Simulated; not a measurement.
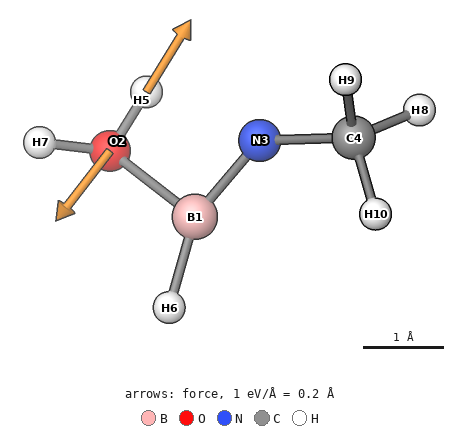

Starting geometry of CH₆BNO (started from a transition state, displaced along its imaginary mode) with the computed forces as orange arrows. The picture is a ball-and-stick view, seen at a tilt.

Theory: RKS PBE0-D4/def2-TZVP. Set-up: force threshold 0.005 eV/Å; at most 200 steps.

### What follows when this structure is relaxed?

It isn't relaxed: the largest force vector, on O2, is 5.75 eV/Å. The final displacements follow the starting forces only in part (cosine between the two patterns 0.35). H7 moves most after the best rigid fit: 0.12 Å. Largest moves by element: H 0.12 Å, B 0.06 Å, N 0.06 Å, O 0.05 Å, C 0.02 Å. Among the contacts that change: O2–H5 0.895 → 0.991 Å, B1–O2 1.689 → 1.642 Å, N3–C4 1.409 → 1.427 Å, B1–N3 1.301 → 1.312 Å. Among the angles between lasting bonds that change: O2–B1–N3 100.3° → 104.0°, N3–B1–H6 149.1° → 146.1°, H5–O2–H7 107.0° → 109.6°. Over 10 geometry steps the energy falls by 26.3 kJ/mol. The largest force component goes from 3.8 to 0.0025 eV/Å. Cost: 42 s on 4 threads of Intel Xeon @ 2.50GHz (shared host).
